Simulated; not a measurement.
# Ca wire cut from an fcc lattice along [100], 9 atoms a period: bands by functional and under strain, part 2 of 3

Aim: is the Ca wire cut from an fcc lattice along [100], 9 atoms a period a metal or a semiconductor?

DFT PBE, plane waves, PAW; relaxation of a wire's period (the session's first sound run).

So far. Step 2 (Relaxing the period): The cell's length comes to 3.962 Å with spin left out. That is -28 % against the start, more than a small adjustment.

## 3. The perfect wire

This step: DFT PBE, plane waves, PAW; bands of a perfect wire.

At the relaxed period the bands are computed along the axis; those that cross an energy going forward count the channels that a perfect wire would open there.

Input file input.yaml:

```yaml
crystal:
  lattice:
    - [12.3, 0.0, 0.0]
    - [0.0, 12.3, 0.0]
    - [0.0, 0.0, 3.9620000409]
  atoms:
    - { symbol: Ca, position: [0.213551594, 0.213551594, 0.0] }
    - { symbol: Ca, position: [0.213551594, 0.786448406, 0.0] }
    - { symbol: Ca, position: [0.5, 0.5, 0.0] }
    - { symbol: Ca, position: [0.786448406, 0.213551594, 0.0] }
    - { symbol: Ca, position: [0.786448406, 0.786448406, 0.0] }
    - { symbol: Ca, position: [0.225689166, 0.5, 0.5] }
    - { symbol: Ca, position: [0.5, 0.225689166, 0.5] }
    - { symbol: Ca, position: [0.5, 0.774310834, 0.5] }
    - { symbol: Ca, position: [0.774310834, 0.5, 0.5] }
kpoints:
  mp_grid: { grid: [1, 1, 21] }
  band_path: { path: ["Γ", Z], npoints: 50 }
scf:
  occupations: { method: fermi_dirac, width: 0.05 }
hamiltonian:
  xc: pbe
output:
  dos: { e_range: [-5, 4] }
  write_potential: true
  write_density: true
  volumetric_format: npy
  elf: true
```

Run with:

```sh
> dft run input.yaml --threads 4 --pin off --max-ram 16384MiB --backend cpu --events-out ev --progress --plain --runs-dir out
```

Numbers of over 12 decimals in the logs are rounded to 6 here.

What it wrote:

```text
[...]
Crystal: 9 atoms, lattice volume = 599.411 Å³
Basis set: ecut = 420 eV, 11757 PW (Γ)
Bands: 54, of which v1, the nominal top of the filled ones, is band 45 counted from 1 (44 counted from 0)
Symmetry: 16 space group operations
[...]
k-points: 11 of 21
[...]
SCF iter   1: F=—  HF=-16348.488157 eV  |F-HF|=—  |Δ(HF+E_count)|=         —  Δρ=4.96e-3  dr2=4.14e0  ethr=1.77e-3  ⟨swp⟩=16.9  Hψ=3189  notcnv=0
[...]
SCF iter  10: F=-16348.136764 eV  HF=-16348.136764 eV  |F-HF|=3.64e-12  |Δ(HF+E_count)|=   8.30e-9  Δρ=2.73e-7  dr2=1.42e-9  ethr=1.11e-10  ⟨swp⟩=2.8  Hψ=1060  notcnv=0
SCF 1 converged in 10 iterations: F = -16348.136764 eV  dr2 = 1.42e-9
[...]
NSCF: frozen V_eff on 51 k-points
SCF converged after 10 iterations
Free energy (F): -16348.136764 eV
[...]
Internal energy: -16348.073285 eV  (E = F + TS)
E sigma→0 (E₀):  -16348.105024 eV
Entropy (-TS):   -0.063479 eV (-7.053 meV/atom)
Fermi energy:    2.401010 eV
[...]
--- Band table (eV; the first three rows and the last of 11) ---
  k-point 0: bands = [... 41 lower, 0.5290, 1.1621, 1.1621, 1.7715, 2.4472, 2.5077, 2.5163, 2.5864, ... 5 higher]
  k-point 1: bands = [... 41 lower, 0.5518, 1.1853, 1.1853, 1.7935, 2.4599, 2.5232, 2.5295, 2.5924, ... 5 higher]
  k-point 2: bands = [... 41 lower, 0.6192, 1.2539, 1.2539, 1.8583, 2.4968, 2.5680, 2.5695, 2.6099, ... 5 higher]
  k-point 10: bands = [... 41 lower, 1.9382, 2.0432, 2.1981, 2.2770, 2.5709, 2.6181, 2.6363, 2.7405, ... 5 higher]
```

Run time: 21 s. Hardware: 4 threads of Arm Neoverse V1, shared host; peak memory 1.4 GiB.

In the SCF lines HF is the Harris–Foulkes energy and dr2 the Hartree energy of the density residual, in eV; the loop may stop once dr2 is under the threshold and the program's other checks hold. Hψ counts applications of the Hamiltonian.

This step gave:

```
energy at zero smearing : -16348.1050 eV
band gap                : 0 eV
```

The electronic bands at the labelled points (eV, zero at the Fermi level):

```csv
point,band 42,band 43,band 44,band 45,band 46,band 47,band 48,band 49
Γ,-1.87,-1.24,-1.24,-0.63,0.05,0.11,0.12,0.19
Z,-0.56,-0.33,-0.14,-0.07,0.12,0.19,0.20,0.36
```

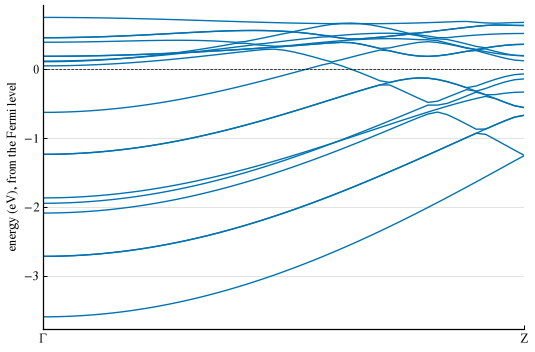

Electronic bands along the path.

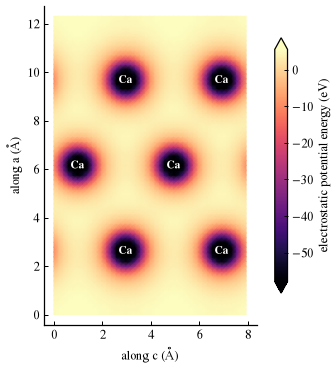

Electrostatic potential energy in the ca plane at fractional y = 0.214, with atoms of Ca within 0.2 Å of it. With pseudopotentials it is smooth inside the atoms' cores, unlike the true potential. The map starts off the cell's origin, so that atoms lie inside it.

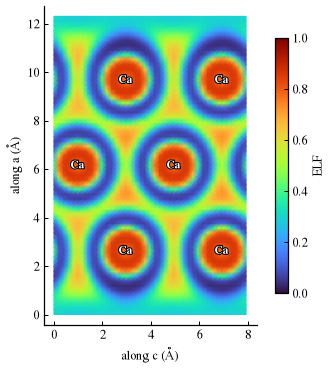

ELF in the ca plane at fractional y = 0.214, with atoms of Ca within 0.2 Å of it. It is the smooth field of the valence electrons, not physical close to the nuclei. The map starts off the cell's origin, so that atoms lie inside it.

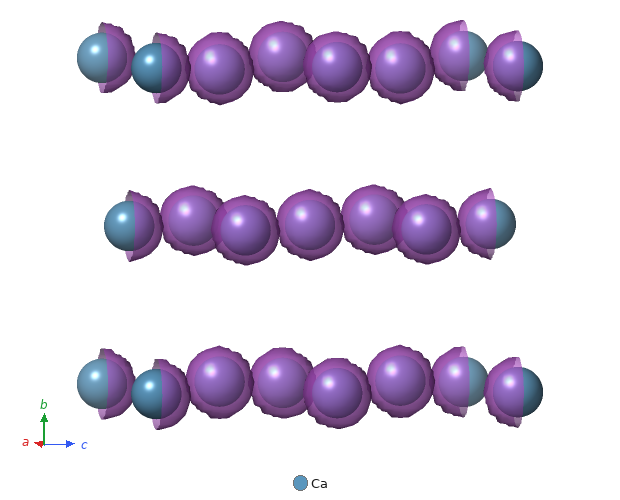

Surface of ELF = 0.79. 1×1×2 cells are drawn.

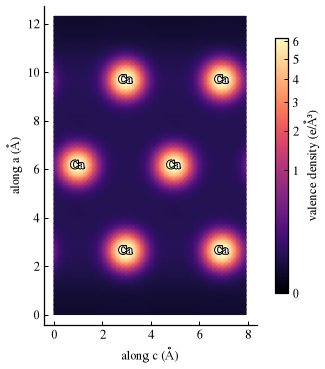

Valence density in the ca plane at fractional y = 0.214, with atoms of Ca within 0.2 Å of it. It is the smooth field of the valence electrons, not physical close to the nuclei. The map starts off the cell's origin, so that atoms lie inside it. The colour scale is stretched toward low values.

Between Γ and Z the bands cross the Fermi level 2 times, so a perfect wire would conduct at least 2 G₀, with spin left out.

## 4. Another level of theory, k-mesh 1×1×16

This step: DFT LDA, plane waves, PAW; bands of a perfect wire at the PBE geometry.

The atoms stay at the PBE geometry and the functional changes. At fixed atoms LDA and the gradient-corrected functionals usually give like bands; this run checks that. Against the first PBE run of this kind, the mesh along the wire has 16 points against 21.

input.yaml: that of step 3 with these lines changed.

```diff
@@ -16,3 +16,3 @@
 kpoints:
-  mp_grid: { grid: [1, 1, 21] }
+  mp_grid: { grid: [1, 1, 16] }
   band_path: { path: ["Γ", Z], npoints: 50 }
@@ -21,8 +21,2 @@
 hamiltonian:
-  xc: pbe
-output:
-  dos: { e_range: [-5, 4] }
-  write_potential: true
-  write_density: true
-  volumetric_format: npy
-  elf: true
+  xc: lda
```

What it wrote:

```text
[...]
Crystal: 9 atoms, lattice volume = 599.411 Å³
Basis set: ecut = 420 eV, 11757 PW (Γ)
Bands: 54, of which v1, the nominal top of the filled ones, is band 45 counted from 1 (44 counted from 0)
Symmetry: 16 space group operations
[...]
k-points: 9 of 16
[...]
SCF iter   1: F=—  HF=-15949.187064 eV  |F-HF|=—  |Δ(HF+E_count)|=         —  Δρ=5.58e-3  dr2=3.66e0  ethr=1.77e-3  ⟨swp⟩=17.0  Hψ=2704  notcnv=0
[...]
SCF iter   9: F=-15948.873181 eV  HF=-15948.873181 eV  |F-HF|=6.54e-8  |Δ(HF+E_count)|=   3.49e-8  Δρ=1.36e-6  dr2=7.54e-8  ethr=1.11e-10  ⟨swp⟩=11.0  Hψ=1462  notcnv=0
SCF 1 converged in 9 iterations: F = -15948.873181 eV  dr2 = 7.54e-8
[...]
SCF converged after 9 iterations
Free energy (F): -15948.873181 eV
[...]
Internal energy: -15948.809712 eV  (E = F + TS)
E sigma→0 (E₀):  -15948.841447 eV
Entropy (-TS):   -0.063469 eV (-7.052 meV/atom)
Fermi energy:    2.218910 eV
[...]
--- Band table (eV; the first three rows and the last of 9) ---
  k-point 0: bands = [... 41 lower, 0.3555, 0.9832, 0.9832, 1.5961, 2.2655, 2.3062, 2.3381, 2.4158, ... 5 higher]
  k-point 1: bands = [... 41 lower, 0.3952, 1.0236, 1.0236, 1.6348, 2.2861, 2.3321, 2.3594, 2.4256, ... 5 higher]
  k-point 2: bands = [... 41 lower, 0.5115, 1.1422, 1.1422, 1.7476, 2.3444, 2.4093, 2.4199, 2.4526, ... 5 higher]
  k-point 8: bands = [... 41 lower, 1.6636, 1.8578, 2.0458, 2.1197, 2.3817, 2.4421, 2.4475, 2.5842, ... 5 higher]
```

Elapsed: 18 s, on 4 threads; peak memory 1.3 GiB.

This step gave:

```yaml
energy_at_zero_smearing: -15948.8414 eV
```

Electronic bands along the path, in eV, zero at the Fermi level:

```csv
point,band 42,band 43,band 44,band 45,band 46,band 47,band 48,band 49
Γ,-1.86,-1.24,-1.24,-0.62,0.05,0.09,0.12,0.20
Z,-0.56,-0.36,-0.17,-0.10,0.16,0.22,0.23,0.37
```

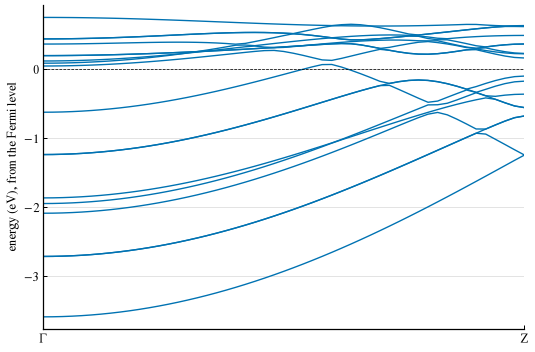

Electronic bands along the path.

Bands cross the Fermi level, as under PBE at the relaxed period.

## 5. Another level of theory, k-mesh 1×1×16 (run 2)

This step: DFT PBEsol, plane waves, PAW; bands of a perfect wire at the PBE geometry.

The atoms stay at the PBE geometry and the functional changes. At fixed atoms LDA and the gradient-corrected functionals usually give like bands; this run checks that. Against the first PBE run of this kind, the mesh along the wire has 16 points against 21.

input.yaml: that of step 4 with these lines changed.

```diff
@@ -21,2 +21,2 @@
 hamiltonian:
-  xc: lda
+  xc: pbesol
```

What it wrote:

```text
[...]
Crystal: 9 atoms, lattice volume = 599.411 Å³
Basis set: ecut = 420 eV, 11757 PW (Γ)
Bands: 54, of which v1, the nominal top of the filled ones, is band 45 counted from 1 (44 counted from 0)
Symmetry: 16 space group operations
[...]
k-points: 9 of 16
[...]
--- Band table (eV; the first three rows and the last of 9) ---
  k-point 0: bands = [... 41 lower, 0.4699, 1.1020, 1.1020, 1.7094, 2.3808, 2.4477, 2.4520, 2.5276, ... 5 higher]
  k-point 1: bands = [... 41 lower, 0.5091, 1.1420, 1.1420, 1.7473, 2.4027, 2.4744, 2.4747, 2.5380, ... 5 higher]
  k-point 2: bands = [... 41 lower, 0.6240, 1.2591, 1.2591, 1.8580, 2.4649, 2.5394, 2.5542, 2.5674, ... 5 higher]
  k-point 8: bands = [... 41 lower, 1.7817, 2.0057, 2.1966, 2.2692, 2.4655, 2.5360, 2.5360, 2.7068, ... 5 higher]
[key lines of the parts left out:]
SCF converged after 9 iterations
Free energy (F): -16139.562865 eV
Fermi energy:    2.342672 eV
```

Elapsed: 18 s, on 4 threads; peak memory 1.3 GiB.

The electronic bands at the labelled points (eV, zero at the Fermi level):

```csv
point,band 42,band 43,band 44,band 45,band 46,band 47,band 48,band 49
Γ,-1.87,-1.24,-1.24,-0.63,0.04,0.10,0.11,0.18
Z,-0.56,-0.34,-0.15,-0.07,0.12,0.19,0.19,0.36
```

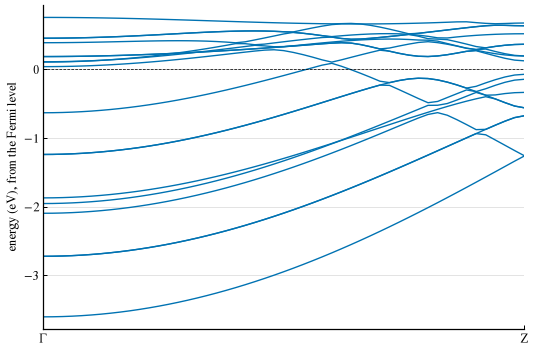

Electronic bands along the path.

Bands cross the Fermi level, as under PBE at the relaxed period.

## 6. Another level of theory, cutoff 500 eV, k-mesh 1×1×16

This step: DFT r2SCAN, plane waves, PAW; bands of a perfect wire at the PBE geometry.

The atoms stay at the PBE geometry and the functional changes. r2SCAN also reads the kinetic-energy density; it often gives larger moments and wider gaps than PBE, at a higher cost. Against the first PBE run of this kind, the cutoff is 500 eV against 420 and the mesh along the wire has 16 points against 21.

input.yaml: that of step 5 with these lines changed.

```diff
@@ -21,2 +21,2 @@
 hamiltonian:
-  xc: pbesol
+  xc: r2scan
```

What it wrote:

```text
[...]
Crystal: 9 atoms, lattice volume = 599.411 Å³
Basis set: ecut = 500 eV, 15283 PW (Γ), exchange–correlation on 360×360×120 points (64 copies of the dense FFT grid, shifted against one another)
Bands: 54, of which v1, the nominal top of the filled ones, is band 45 counted from 1 (44 counted from 0)
Symmetry: 16 space group operations
[...]
k-points: 9 of 16
[...]
--- Band table (eV; the first three rows and the last of 9) ---
  k-point 0: bands = [... 41 lower, 0.4393, 1.1116, 1.1116, 1.7909, 2.5515, 2.6068, 2.6186, 2.6204, ... 5 higher]
  k-point 1: bands = [... 41 lower, 0.4800, 1.1533, 1.1533, 1.8299, 2.5762, 2.6331, 2.6334, 2.6334, ... 5 higher]
  k-point 2: bands = [... 41 lower, 0.5998, 1.2759, 1.2759, 1.9442, 2.6463, 2.6713, 2.6713, 2.7081, ... 5 higher]
  k-point 8: bands = [... 41 lower, 1.8485, 2.1653, 2.3750, 2.4683, 2.5099, 2.5811, 2.6011, 2.8416, ... 5 higher]
[key lines of the parts left out:]
SCF converged after 9 iterations
Free energy (F): -16391.196085 eV
Fermi energy:    2.481019 eV
```

Run time: 37 s. Hardware: 4 threads; peak memory 2.2 GiB; 2.4 min of CPU time.

Electronic bands along the path, in eV, zero at the Fermi level:

```csv
point,band 42,band 43,band 44,band 45,band 46,band 47,band 48,band 49
Γ,-2.04,-1.37,-1.37,-0.69,0.07,0.13,0.14,0.14
Z,-0.63,-0.32,-0.11,-0.01,0.03,0.10,0.12,0.36
```

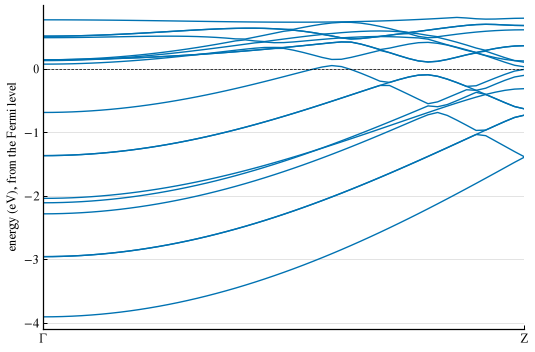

Electronic bands along the path.

Bands cross the Fermi level, as under PBE at the relaxed period.

(Continued in part 3 of 3.)

[Logs are printed without paths, hosts, clocks, repeated set-up lines and the standing remarks that a program may print on its own settings, such as how far it seeks lower states.]

[Hosts, paths, dates, database ids (printed as entryN), source tags and the programs' standing remarks are cut or masked in the printed files.]
